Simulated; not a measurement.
Molecular dynamics of C2H9BClNSi (part 2 of 2)

The same run, continued: C2H9BClNSi, SMILES BN(CC)[SiH2]Cl; RKS revPBE/6-31G*. The geometry comes from this level: PBE0-D4/def2-TZVP.

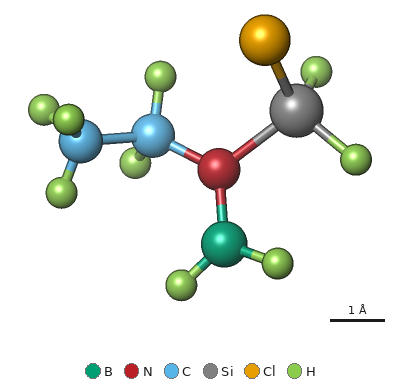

Figure 1. The geometry at step 25 of the log (ball-and-stick view, seen at a tilt).

### Output, continued
```
Atom 13 at    -1.661033     0.934825    -2.304667 Å, force     0.083373     0.071512    -0.126464 eV/Å
Atom 14 at    -1.320595     2.632786    -0.337247 Å, force     0.501458    -1.898190    -0.878981 eV/Å
Dipole moment:    -0.071878    -0.214591     0.368902 e Å
```

### Trajectory as extended XYZ (Å, eV, eV/Å), 7 of the 51 frames kept, from step=0 to step=50
```
15
Properties=species:S:1:pos:R:3:forces:R:3 step=0 time_fs=0.0 energy=-24783.40100 temperature=1500.0
B    -1.1427   -1.3016   -0.6595   -0.2709  -0.5138  -0.2423
N    -0.5943   -0.0916   -0.2167   -0.0232  -0.0627   0.1295
C     0.1088   -0.0104    1.0719    0.0082   0.0843   0.3235
C     1.5411   -0.4980    0.9823    0.2007  -0.0604   0.0061
Si   -0.7489    1.3580   -1.1523   -0.3248   0.3585  -0.2498
Cl    1.0872    2.0287   -1.8040    0.5822   0.2837  -0.2815
H    -1.6787   -1.3474   -1.7282   -0.1152  -0.0448  -0.2240
H    -1.0738   -2.2677    0.0471   -0.0012  -0.2094   0.1410
H     0.0882    1.0260    1.4269   -0.0089   0.3427   0.1644
H    -0.4459   -0.6045    1.8021   -0.1985  -0.1972   0.2665
H     1.5674   -1.5419    0.6619    0.0400  -0.3683  -0.1047
H     2.0285   -0.4273    1.9576    0.1911   0.0204   0.3533
H     2.1144    0.0938    0.2668    0.2365   0.1810  -0.2232
H    -1.5912    1.0917   -2.3325   -0.1820  -0.0326  -0.2177
H    -1.2816    2.4415   -0.2941   -0.1338   0.2186   0.1587
15
Properties=species:S:1:pos:R:3:forces:R:3 step=8 time_fs=16.0 energy=-24781.94617 temperature=719.0
B    -1.1919   -1.3004   -0.7593    0.9109   2.6590   0.2738
N    -0.4329   -0.0510   -0.2101   -3.6386  -2.0089  -2.0593
C     0.1504    0.0445    1.0943    1.5366   0.7079   2.1936
C     1.6001   -0.5755    1.0722    1.2904  -1.9580   1.6823
Si   -0.8701    1.3640   -1.1878    2.2928  -0.7890  -0.1208
Cl    1.1016    2.0189   -1.7922   -0.8418   0.1317  -0.1449
H    -1.9404   -0.9121   -1.7736    1.1243  -1.4942   1.4676
H    -1.0036   -2.3999   -0.2166   -0.3802   0.6901  -0.4328
H     0.2651    1.0887    1.5260   -0.0247  -0.1651  -1.2274
H    -0.5638   -0.3067    1.9330    1.0866  -0.7051  -1.1229
H     1.5411   -1.7005    0.9450   -0.3291   0.6280   0.1934
H     2.1789   -0.4737    2.0837   -1.0891   0.1404  -1.2659
H     2.3885   -0.3546    0.2863   -1.3332   0.8586   0.3139
H    -1.7397    0.9297   -2.2778   -0.0710   0.1930  -0.5974
H    -1.4445    2.4634   -0.4842   -0.5337   1.1115   0.8468
15
Properties=species:S:1:pos:R:3:forces:R:3 step=17 time_fs=34.0 energy=-24781.90712 temperature=737.4
B    -1.1275   -1.2218   -0.7679    0.7765  -2.0200   2.3996
N    -0.6003   -0.0535   -0.2842    1.9261   0.8917   1.8886
C     0.3069    0.0676    1.0963   -0.7263  -0.4905  -1.4125
C     1.6992   -0.7402    1.2529   -3.1389  -0.0156  -4.2419
Si   -0.8871    1.3928   -1.2274    2.4072  -1.5113  -1.4964
Cl    1.0625    2.0196   -1.7862   -0.1429   0.3319   0.0400
H    -1.6756   -1.3341   -1.7197   -1.5602   0.2439  -2.8097
H    -1.0505   -2.2461   -0.1406    0.2354  -0.1712   0.2986
H     0.3779    1.1599    1.2000    0.6762  -0.0330   0.1804
H    -0.3347   -0.2703    1.8642   -1.3872  -0.4436   1.0634
H     1.5360   -1.9032    1.1952    0.4638   2.1634   0.1628
H     2.1677   -0.3483    2.0998    1.0424   0.3726   1.8284
H     2.1166   -0.2706    0.3221    1.0767  -1.1886   0.5119
H    -1.5461    1.2659   -2.5400   -0.4122  -0.3633  -0.0751
H    -1.4716    2.3326   -0.4227   -1.2367   2.2336   1.6620
15
Properties=species:S:1:pos:R:3:forces:R:3 step=25 time_fs=50.0 energy=-24782.12608 temperature=903.7
B    -1.0737   -1.3397   -0.6815    0.1192   2.6790  -1.1627
N    -0.5880   -0.0602   -0.1803   -0.5618  -0.3681  -2.5669
C     0.2837    0.0681    0.9621    0.7319  -0.2438   1.9196
C     1.6136   -0.7758    1.1847   -0.5125   1.9741   2.9684
Si   -0.8188    1.4442   -1.2486   -0.5557  -3.3610   0.3763
Cl    1.0186    2.0460   -1.7857    1.3841   0.6485  -0.7159
H    -1.5335   -1.3756   -1.8067   -0.1503   0.1393   0.2118
H    -1.0223   -2.3111   -0.1038    0.3216  -1.6619   1.3554
H     0.6808    1.1108    1.0162   -0.8740  -0.1102   0.4561
H    -0.3461   -0.2942    1.8816    0.9519   1.2587  -1.0023
H     1.2693   -1.7311    1.4751    0.0585  -2.0849  -0.3224
H     1.8513   -0.3641    2.2942    0.1605  -0.5676  -2.1196
H     2.5553   -0.7457    0.6057   -0.6166   0.1530  -0.3866
H    -1.7317    1.0096   -2.3548    0.2744   0.1304  -0.0809
H    -1.4143    2.5026   -0.5368   -0.7312   1.4147   1.0696
15
Properties=species:S:1:pos:R:3:forces:R:3 step=33 time_fs=66.0 energy=-24782.22661 temperature=1044.2
B    -1.0274   -1.4285   -0.6287   -0.2096   1.8135   0.0184
N    -0.5358   -0.0511   -0.2727    0.0154  -2.3638   0.6038
C     0.2585    0.1637    1.0093    1.3516  -0.3125  -0.4635
C     1.4591   -0.8334    1.2163   -0.1635  -1.9563  -2.5562
Si   -0.8221    1.3796   -1.1854    0.2151  -0.1274  -1.8229
Cl    1.0471    2.1114   -1.8257    0.0290   0.0268  -0.1786
H    -1.8611   -1.4439   -1.7055    1.6338  -0.4091   2.0052
H    -0.6234   -2.2919    0.2336   -0.8910   0.5977  -1.4881
H     0.6860    1.1992    1.0613   -0.0350  -0.4396  -0.4724
H    -0.4741    0.1841    1.7700   -0.9629  -0.4660   1.5660
H     1.3379   -1.9796    1.1316   -1.0634   1.3646   0.5156
H     2.1737   -0.7640    2.0088    0.2044   0.9973   1.2907
H     2.0730   -0.7573    0.2965    0.1693   0.6122  -0.0192
H    -1.6579    0.9613   -2.3846    0.2178   0.2747   0.3651
H    -1.3359    2.5638   -0.5138   -0.5110   0.3878   0.6361
15
Properties=species:S:1:pos:R:3:forces:R:3 step=42 time_fs=84.0 energy=-24781.70327 temperature=816.7
B    -0.9709   -1.3784   -0.5286    0.1508  -2.6987   0.8433
N    -0.4464   -0.1690   -0.2280   -0.7614   4.0539   0.7794
C     0.2685    0.2152    1.1021   -0.6716  -0.9006  -2.1768
C     1.3012   -0.9035    1.0974   -0.6442   0.2257  -0.2119
Si   -0.8216    1.3335   -1.1839    0.1666   0.3197   1.3230
Cl    1.0828    2.1920   -1.8846   -1.2751  -0.3805   0.5796
H    -1.6672   -1.5892   -1.3855   -1.3356   0.1273  -2.2369
H    -0.7312   -2.4245    0.0403   -0.0248   0.2557   0.4871
H     0.4687    1.2895    1.0042    1.3256   0.0235  -0.2054
H    -0.2801    0.2431    2.0648   -0.8600  -0.7718  -0.4216
H     0.6876   -1.8558    1.1673    1.0026   0.7941   0.4013
H     1.8177   -0.6335    1.9805    1.8546  -0.7812   1.2864
H     1.8805   -0.9590    0.1423    0.0452   0.2883   0.7805
H    -1.6194    1.1921   -2.4486    0.0565  -0.1810   0.2528
H    -1.5965    2.1815   -0.0244    0.9706  -0.3743  -1.4807
15
Properties=species:S:1:pos:R:3:forces:R:3 step=50 time_fs=100.0 energy=-24781.98391 temperature=1132.5
B    -1.0002   -1.4271   -0.5173    0.2751   4.2420  -2.4032
N    -0.5545   -0.0944   -0.1991    1.6233  -0.3981  -0.0387
C     0.2759    0.1532    1.0192   -0.5054  -0.5205   2.0296
C     1.3601   -0.9695    1.2134    0.6647   1.4631   0.7746
Si   -0.7474    1.3085   -1.1886   -0.6754   2.5985   0.2042
Cl    1.0353    2.2422   -1.9051   -0.2647  -0.5238   0.0245
H    -1.3492   -1.5275   -1.6118   -0.6308  -0.3043  -1.3453
H    -1.1526   -2.2319    0.1671   -0.1188  -3.3038   3.1656
H     0.8689    1.0871    1.1049   -0.8944   0.3799  -0.6437
H    -0.5760    0.1319    1.7695    1.4459   0.2118   0.4124
H     0.7321   -1.8252    1.3436    0.2632  -1.5138   0.2707
H     2.1597   -0.8314    2.1067   -1.9464  -0.1132  -1.7957
H     1.8908   -0.9822    0.2385    0.1789  -0.3911   0.3505
H    -1.6610    0.9348   -2.3047    0.0834   0.0715  -0.1265
H    -1.3206    2.6328   -0.3372    0.5015  -1.8982  -0.8790
```

The run was set up as follows.

### The input
```yaml
crystal:
  periodic: [false, false, false]
  atoms:
    - {symbol: B, position_ang: [-1.142745, -1.301609, -0.659483]}
    - {symbol: N, position_ang: [-0.594277, -0.091648, -0.216727]}
    - {symbol: C, position_ang: [0.108782, -0.010414, 1.071875]}
    - {symbol: C, position_ang: [1.541098, -0.498040, 0.982281]}
    - {symbol: Si, position_ang: [-0.748936, 1.357981, -1.152274]}
    - {symbol: Cl, position_ang: [1.087151, 2.028748, -1.804043]}
    - {symbol: H, position_ang: [-1.678690, -1.347354, -1.728209]}
    - {symbol: H, position_ang: [-1.073794, -2.267698, 0.047083]}
    - {symbol: H, position_ang: [0.088214, 1.026033, 1.426879]}
    - {symbol: H, position_ang: [-0.445930, -0.604489, 1.802120]}
    - {symbol: H, position_ang: [1.567361, -1.541942, 0.661864]}
    - {symbol: H, position_ang: [2.028468, -0.427250, 1.957566]}
    - {symbol: H, position_ang: [2.114432, 0.093770, 0.266768]}
    - {symbol: H, position_ang: [-1.591241, 1.091697, -2.332451]}
    - {symbol: H, position_ang: [-1.281592, 2.441514, -0.294051]}
basis:
  gaussian: {orbitals: "6-31G*"}
hamiltonian: {xc: {name: revPBE}}
md: {timestep: 2 fs, n_steps: 50, ensemble: nvt_nose_hoover, temperature: 1500, initial_velocities: maxwell_boltzmann, seed: 674}
```

Launch command:
```bash
dft run in.yaml --threads 4 --pin off --events-out ev --progress --plain --max-ram 11315MiB
```

### Summary

| quantity | value |
| --- | --- |
| outcome | finished |
| mean temperature over the second half | 888 K |
| trajectory | 50 steps, 100 fs |
| ensemble | nvt_nose_hoover |
| temperature in the input | 1500 K |
| time step | 2 fs |
| potential energy (last step) | −24781.9840 eV |
| SCF solution under orbital rotations (last step) | stable |
| largest force (length of the vector) (last step) | 4.883 eV/Å |
| dipole moment (last step) | 2.08 D |
| hardware | 4 threads of Arm Neoverse V1, 23 GiB of memory available, shared host |
| wall time | 82 s (CPU time 5.2 min) |
| peak memory | 0.74 GiB |

### Notes

So short a trajectory is not equilibrated. The mean temperature stays far from the 1500 K of the thermostat over the second half: the run isn't equilibrated.
